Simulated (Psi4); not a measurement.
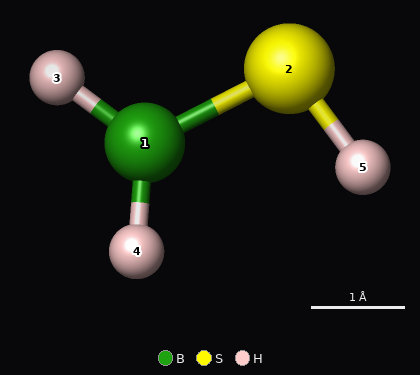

Fig. 1: The input geometry (ball-and-stick view, seen on its broad side; atoms are numbered from 1 in the order of the input). Bond lengths as drawn: B–H 1.19 Å, B–S 1.76 Å and H–S 1.34 Å.

Run report: BH3S, single-point calculation

- system: BH3S, SMILES BS
- method: TPSS/aug-cc-pVDZ, RKS (Psi4 1.11)

The geometry comes from this level: PBE0-D4/def2-TZVP.

### The input (calc.py)
```python
import psi4

psi4.set_memory(1600000000)
psi4.set_num_threads(1)
psi4.core.set_output_file('output.dat', False)

m = psi4.geometry("""
0 1
B     -0.392100    -0.421000     0.088100
S      0.161700     1.236900    -0.154300
H     -1.562900    -0.556400     0.264200
H      0.367100    -1.337600     0.074200
H      1.476100     1.004400    -0.313600
symmetry c1
""")

options = {'puream': True, 'scf_type': 'df', 'dft_radial_points': 99, 'dft_spherical_points': 590, 'df_basis_scf': 'cc-pvdz-jkfit'}
psi4.set_options(options)

energy_value = psi4.energy('tpss/aug-cc-pVDZ', molecule=m)
print('E =', round(energy_value, 9))
```

Hardware: 1 thread of Intel Xeon (Granite Rapids), 16 GiB of memory available, shared host.

Run as:
```bash
python calc.py
```

### What the program printed
```
=> Loading Basis Set <=

    Name: AUG-CC-PVDZ
    Role: ORBITAL
    Keyword: BASIS

         ---------------------------------------------------------
                                   SCF
                              RKS Reference
                        1 Threads,   1525 MiB Core
         ---------------------------------------------------------

  ==> Geometry <==

    Molecular point group: c1
    Full point group: C1

    Geometry (in Angstrom), charge = 0, multiplicity = 1:

       Center              X                  Y                   Z               Mass
    ------------   -----------------  -----------------  -----------------  -----------------
         B           -0.416784975465    -1.160373673089     0.173707856119    11.009305360000
         S            0.137015024535     0.497526326911    -0.068692143881    31.972071174400
         H           -1.587584975465    -1.295773673089     0.349807856119     1.007825032230
         H            0.342415024535    -2.076973673089     0.159807856119     1.007825032230
         H            1.451415024535     0.265026326911    -0.227992143881     1.007825032230

  Running in c1 symmetry.

  Rotational constants: A =      4.31742  B =      0.51204  C =      0.45775 [cm^-1]
  Rotational constants: A = 129433.03974  B =  15350.65054  C =  13723.10208 [MHz]
  Nuclear repulsion =   43.070548964180006

  Charge       = 0
  Multiplicity = 1
  Electrons    = 24
  Nalpha       = 12
  Nbeta        = 12

  ==> Algorithm <==

  SCF Algorithm Type is DF.
  DIIS enabled.
  MOM disabled.
  Fractional occupation disabled.
  Guess Type is SAD.
  Energy threshold   = 1.00e-06
  Density threshold  = 1.00e-06
  Integral threshold = 1.00e-12

  ==> Primary Basis <==

  Basis Set: AUG-CC-PVDZ
    Blend: AUG-CC-PVDZ
    Number of shells: 35
    Number of basis functions: 77
    Number of Cartesian functions: 81
    Spherical Harmonics?: true
    Max angular momentum: 2

  ==> DFT Potential <==

   => LibXC <=

    Version 7.1.2

   => Composite Functional: TPSS <=

    TPSS Meta-GGA XC Functional

    Deriv               =              1
    GGA                 =           TRUE
    Meta                =           TRUE

    Exchange Hybrid     =          FALSE
    MP2 Hybrid          =          FALSE

   => Exchange Functionals <=

    1.0000   XC_MGGA_X_TPSS

   => Correlation Functionals <=

    1.0000   XC_MGGA_C_TPSS

   => LibXC Density Thresholds  <==

    XC_MGGA_C_TPSS:  1.00E-15
    XC_MGGA_X_TPSS:  1.00E-15

   => Molecular Quadrature <=

    Radial Scheme          =       TREUTLER
    Pruning Scheme         =           NONE
    Nuclear Scheme         =       TREUTLER

    Blocking Scheme        =         OCTREE
    BS radius alpha        =              1
    Pruning alpha          =              1
    Radial Points          =             99
    Spherical Points       =            590
    Total Points           =         283275
    Total Blocks           =           2108
    Max Points             =            256
    Max Functions          =             77
    Weights Tolerance      =       1.00E-15

   => Loading Basis Set <=

    Name: CC-PVDZ-JKFIT
    Role: JKFIT
    Keyword: DF_BASIS_SCF

  ==> Integral Setup <==

  DFHelper Memory: AOs need 0.013 GiB; user supplied 0.013 GiB.
  SCF_SUBTYPE=INCORE selected. In-core MEM_DF algorithm will be used.
  Using in-core AOs.

  ==> MemDFJK: Density-Fitted J/K Matrices <==

    J tasked:                   Yes
    K tasked:                    No
    wK tasked:                   No
    Memory [MiB]:                12
    Algorithm:                 Core
    Schwarz Cutoff:           1E-12
    Mask sparsity (%):       0.0000
    Fitting Condition:        1E-10

   => Auxiliary Basis Set <=

  Basis Set: CC-PVDZ-JKFIT
    Blend: CC-PVDZ-JKFIT
    Number of shells: 87
    Number of basis functions: 251
    Number of Cartesian functions: 286
    Spherical Harmonics?: true
    Max angular momentum: 3

  Cached 50.0% of DFT collocation blocks in 0.768 [GiB].

  Minimum eigenvalue in the overlap matrix is 1.5177784056E-04.
  Reciprocal condition number of the overlap matrix is 1.9640057008E-05.
    Using symmetric orthogonalization.

  ==> Pre-Iterations <==

  SCF Guess: Superposition of Atomic Densities via on-the-fly atomic UHF (no occupation information).

   -------------------------
    Irrep   Nso     Nmo
   -------------------------
     A         77      77
   -------------------------
    Total      77      77
   -------------------------

  ==> Iterations <==

                           Total Energy        Delta E     RMS |[F,P]|

   @DF-RKS iter SAD:  -424.48900491779011   -4.24489e+02   0.00000e+00
   @DF-RKS iter   1:  -424.71540153939827   -2.26397e-01   6.23284e-03 ADIIS/DIIS
   @DF-RKS iter   2:  -424.58711863597694    1.28283e-01   7.83809e-03 ADIIS/DIIS
   @DF-RKS iter   3:  -424.88859288058654   -3.01474e-01   1.05264e-03 ADIIS/DIIS
   @DF-RKS iter   4:  -424.89218036646241   -3.58749e-03   4.94704e-04 ADIIS/DIIS
   @DF-RKS iter   5:  -424.89313532624146   -9.54960e-04   1.48846e-04 ADIIS/DIIS
   @DF-RKS iter   6:  -424.89322596481554   -9.06386e-05   2.03043e-05 DIIS
   @DF-RKS iter   7:  -424.89322762926281   -1.66445e-06   6.46070e-06 DIIS
   @DF-RKS iter   8:  -424.89322781983446   -1.90572e-07   4.62084e-07 DIIS
  Energy and wave function converged.

  ==> Post-Iterations <==

   Electrons on quadrature grid:
      Ntotal   =   23.9999998467 ; deviation = -1.533e-07

    Orbital Energies [Eh]
    ---------------------

    Doubly Occupied:

       1A    -88.395793     2A     -7.763488     3A     -6.623328
       4A     -5.744110     5A     -5.738560     6A     -5.737582
       7A     -0.706255     8A     -0.470613     9A     -0.394425
      10A     -0.326010    11A     -0.295470    12A     -0.272331

    Virtual:

      13A     -0.075834    14A     -0.024363    15A      0.013202
      16A      0.017850    17A      0.027604    18A      0.032402
      19A      0.049540    20A      0.064809    21A      0.069467
      22A      0.089241    23A      0.100183    24A      0.102560
      25A      0.119880    26A      0.124082    27A      0.145377
      28A      0.156309    29A      0.175890    30A      0.215322
      31A      0.235399    32A      0.241622    33A      0.263473
      34A      0.302550    35A      0.310623    36A      0.343900
      37A      0.356971    38A      0.359648    39A      0.361577
      40A      0.375652    41A      0.389599    42A      0.395578
      43A      0.430507    44A      0.443732    45A      0.452599
      46A      0.477444    47A      0.493319    48A      0.533778
      49A      0.649724    50A      0.662336    51A      0.690022
      52A      0.708332    53A      0.769886    54A      0.846117
      55A      0.870552    56A      0.885317    57A      0.930778
      58A      0.934229    59A      0.953585    60A      0.988649
      61A      1.023653    62A      1.073074    63A      1.082267
      64A      1.177903    65A      1.228639    66A      1.389186
      67A      1.445204    68A      1.478229    69A      1.613426
      70A      1.729006    71A      1.795037    72A      1.898685
      73A      1.928209    74A      2.073935    75A      2.139744
      76A      2.375238    77A      2.379813

    Final Occupation by Irrep:
              A
    DOCC [    12 ]
    NA   [    12 ]
    NB   [    12 ]

  @DF-RKS Final Energy:  -424.89322781983446

   => Energetics <=

    Nuclear Repulsion Energy =             43.0705489641800057
    One-Electron Energy =                -669.9340821086796041
    Two-Electron Energy =                 232.8522146427668815
    DFT Exchange-Correlation Energy =     -30.8819093181017266
    Empirical Dispersion Energy =           0.0000000000000000
    VV10 Nonlocal Energy =                  0.0000000000000000
    Total Energy =                       -424.8932278198344648

Computation Completed

Properties will be evaluated at   0.000000,   0.000000,   0.000000 [a0]

Properties computed using the SCF density matrix

 Multipole Moments:

 ------------------------------------------------------------------------------------
     Multipole            Electronic (a.u.)      Nuclear  (a.u.)        Total (a.u.)
 ------------------------------------------------------------------------------------

 L = 1.  Multiply by 2.5417464519 to convert [e a0] to [Debye]
 Dipole X            :         -0.2500688            0.5944334            0.3443646
 Dipole Y            :          1.7790776           -1.7936679           -0.0145902
 Dipole Z            :         -0.1429071            0.0965434           -0.0463638
 Magnitude           :                                                    0.3477779

 ------------------------------------------------------------------------------------

	total time  =         13 seconds =       0.22 minutes
```

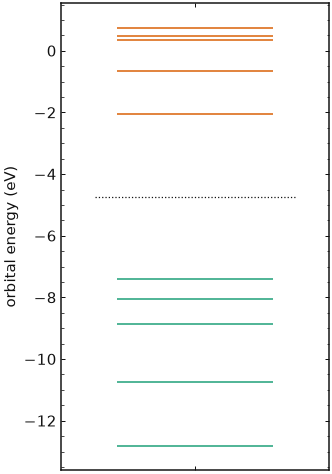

Fig. 2: Orbital energies near the frontier; the dotted line parts filled from empty levels, and levels within 0.02 eV of each other stand side by side. Highest filled −7.41 eV, lowest empty −2.06 eV, 5.35 eV apart.

### Key numbers

```csv
quantity,value
outcome,converged
total energy,−424.893228 hartree
basis functions,77
HOMO,−7.41 eV
LUMO,−2.06 eV
dipole moment,0.88 D
wall time,14 s
peak memory,1.1 GiB
```
